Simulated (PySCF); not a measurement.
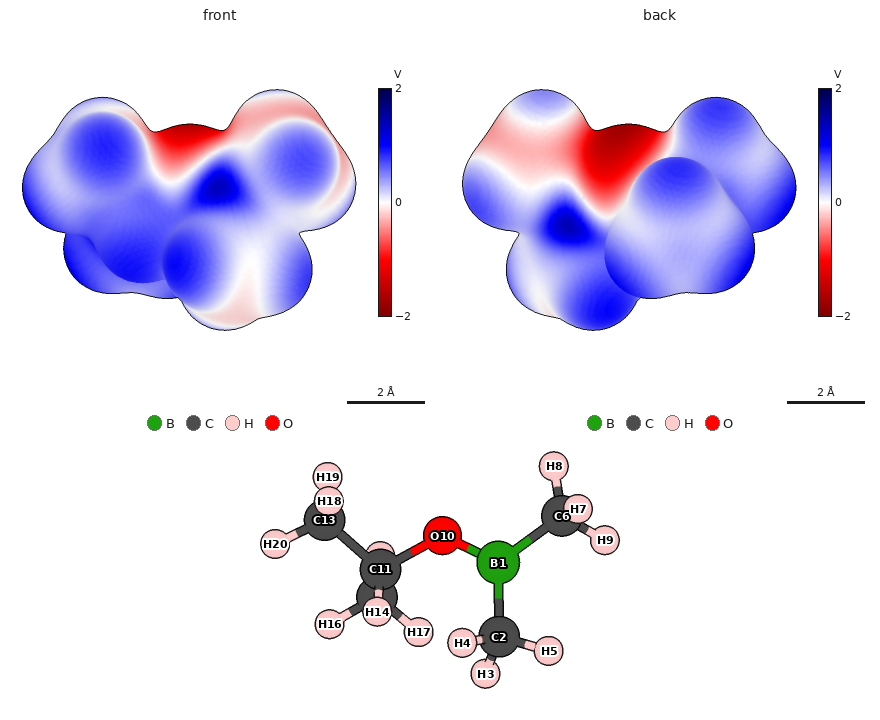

The picture shows: C5H13BO (BMe2(OiPr)). The electrostatic potential painted on the density surface at 0.004 e/bohr³, seen from the front and from behind; the colour scale runs from red (negative) to blue (positive). The bare structure is drawn below in the same view.

Geometry: PBE0-D3(BJ)/def2-SVP.

These are results of PySCF, PBE0/pcSseg-1, SCF density, gas phase, non-relativistic, not measurements.

```yaml
atoms:
  - { symbol: B, position_ang: [0.3537, 1.0527, -0.6732] }
  - { symbol: C, position_ang: [1.8944, 0.6871, -0.6055] }
  - { symbol: H, position_ang: [2.0814, -0.3445, -0.9496] }
  - { symbol: H, position_ang: [2.2719, 0.7375, 0.4306] }
  - { symbol: H, position_ang: [2.5123, 1.3612, -1.2157] }
  - { symbol: C, position_ang: [-0.1699, 2.2842, -1.5035] }
  - { symbol: H, position_ang: [0.2959, 3.2150, -1.1352] }
  - { symbol: H, position_ang: [-1.2625, 2.3989, -1.4665] }
  - { symbol: H, position_ang: [0.1430, 2.1952, -2.5580] }
  - { symbol: O, position_ang: [-0.5867, 0.3253, -0.0158] }
  - { symbol: C, position_ang: [-0.3282, -0.8305, 0.7637] }
  - { symbol: C, position_ang: [-0.5824, -2.0680, -0.0782] }
  - { symbol: C, position_ang: [-1.2138, -0.7692, 1.9932] }
  - { symbol: H, position_ang: [0.7285, -0.8297, 1.0852] }
  - { symbol: H, position_ang: [-1.6307, -2.0917, -0.4134] }
  - { symbol: H, position_ang: [-0.3799, -2.9828, 0.4988] }
  - { symbol: H, position_ang: [0.0621, -2.0748, -0.9698] }
  - { symbol: H, position_ang: [-1.0026, 0.1383, 2.5774] }
  - { symbol: H, position_ang: [-2.2735, -0.7449, 1.6966] }
  - { symbol: H, position_ang: [-1.0506, -1.6453, 2.6384] }
```

Where is the surface potential most negative and most positive?

Answer. The most negative region (about −1.6 V, or −37 kcal/mol for a unit charge) lies over O10, the most positive (about +1.3 V, or +30 kcal/mol for a unit charge) over B1. O10 is a likely acceptor of a hydrogen bond.

Time and hardware: the PBE0/pcSseg-1 NMR shielding run behind this (20 atoms in its input) took 52 s of wall time on one thread of Arm Neoverse V1, with a peak memory of 1 GiB. The host was shared with other jobs.
